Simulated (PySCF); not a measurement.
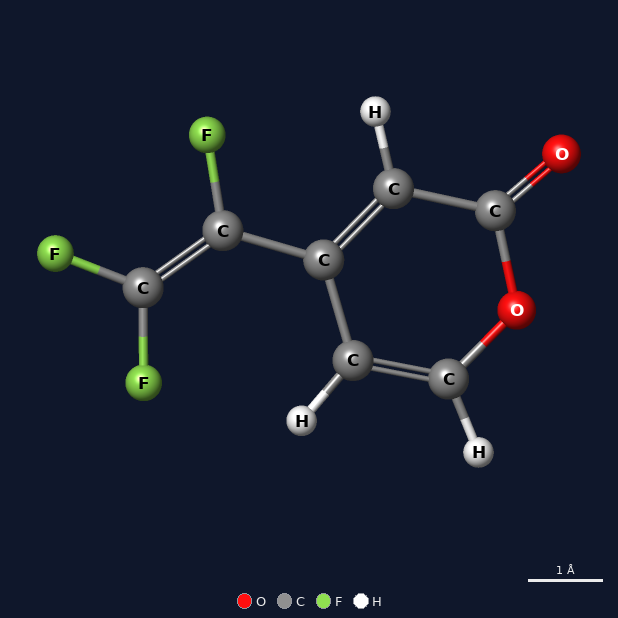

The picture shows a molecular structure as a ball-and-stick model. Double and triple bonds are drawn as two and three sticks.

**Which formula does it have?**

C7H3F3O2, 15 atoms: 7 carbon, 3 hydrogen, 3 fluorine and 2 oxygen.

**Does it have rings?**

Independent rings (smallest set): 1 of 6 members, 1 of them aromatic.

The parts below concern this one geometry. Atoms keep their numbers from picture to picture. The computed structure is the end point of a PBE0-D3(BJ)/def2-SVP optimisation. No frequency run is at hand to confirm it as a minimum.

Electronic properties

No frequency run is at hand to confirm it as a minimum. Properties computed with PBE0/pcSseg-1 in acetonitrile (IEF-PCM) (PySCF 2.14.0).

Predict the main results.

- dipole moment: 6.40 D
- HOMO energy (Kohn–Sham orbital): −7.04 eV
- LUMO energy (Kohn–Sham orbital): −2.23 eV
- HOMO–LUMO gap: 4.81 eV

Ring current

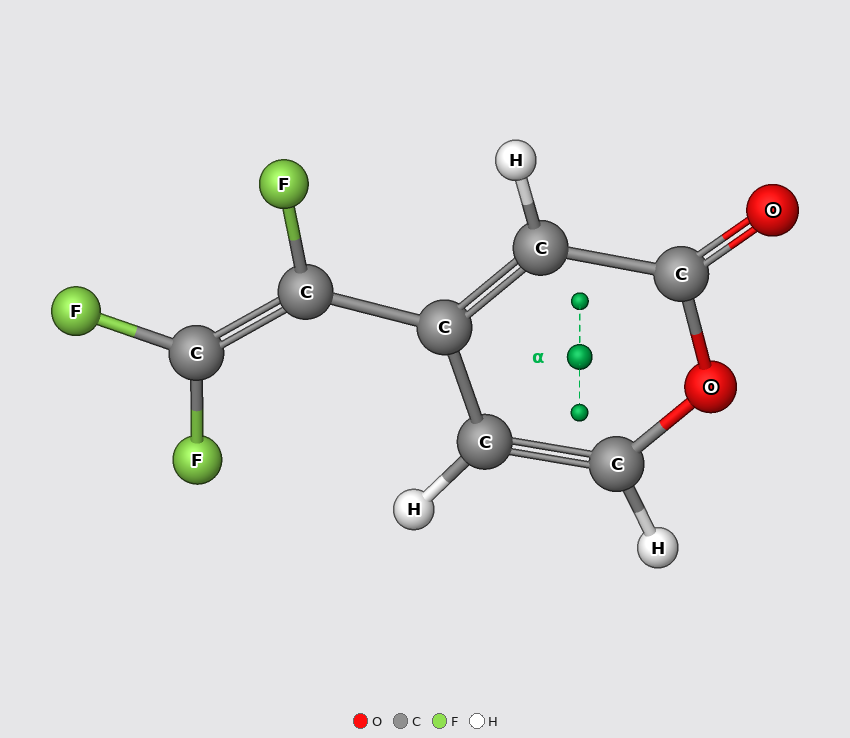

The small points mark where nucleus-independent chemical shifts (NICS) were computed: at the centre of each lettered ring and 1 Å above and below it. No frequency run is at hand to confirm it as a minimum. Level of theory: GIAO PBE0/pcSseg-1 NMR shielding, non-relativistic, IEF-PCM water (PySCF 2.14.0).

Give NICS(0), NICS(1) and the out-of-plane component NICS(1)zz for each ring (means of the two sides).

```csv
ring,members,NICS(0),NICS(1),NICS(1)zz
α,C5O,−1.7,−4.4,−7.4
```

Values in ppm.

NMR shielding

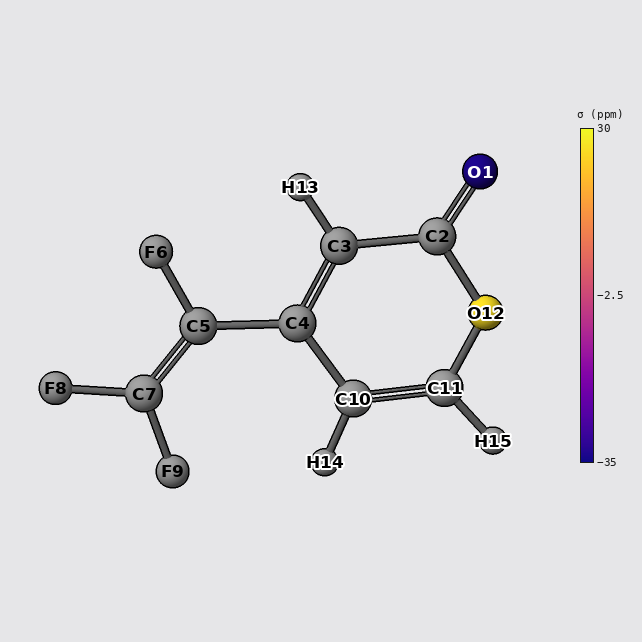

Atoms are coloured by their isotropic NMR shieldings (O only, the others grey). No frequency run is at hand to confirm it as a minimum. Level of theory: GIAO PBE0/pcSseg-1 NMR shielding, non-relativistic, IEF-PCM water (PySCF 2.14.0).

List the isotropic NMR shieldings of the O atoms.

```
atom  σ (ppm)
  O1    −33.3
 O12     25.8
```

Wall time of the runs with 15 atoms in the input: PBE0/pcSseg-1 NMR shielding (2 runs), 38 to 46 s each; PBE0-D3(BJ)/def2-SVP geometry optimisation, 4.9 min. They ran on one thread of Arm Neoverse V1. This isn't a like-for-like benchmark. The hosts were shared, so the times are rough.
